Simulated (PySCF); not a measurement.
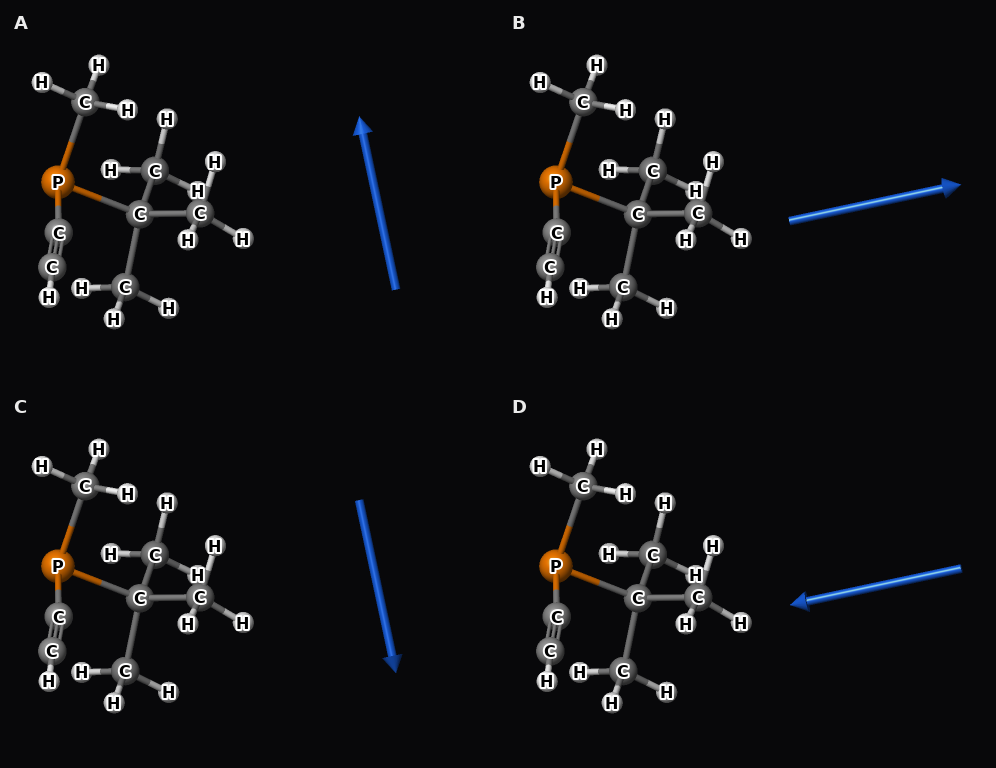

The same molecule four times, each with an arrow. Computed geometry: GFN2-xTB optimisation. No frequency run is at hand to confirm it as a minimum. Level of theory: PBE0/pcSseg-1, gas phase (PySCF 2.14.0).

Which arrow points along the dipole moment, from the negative to the positive end?

B. The dipole moment is 1.36 D.

The geometry is semi-empirical. Around P such bond lengths and angles can be off by a tenth of an ångström or more and by several degrees, and values that hang on the shape move with them.

Timing: the PBE0/pcSseg-1 NMR shielding run behind this (21 atoms in its input) needed 40 s of wall time on one thread of Arm Neoverse V1, with a peak memory of 0.95 GiB. The host was shared, so the time is rough.
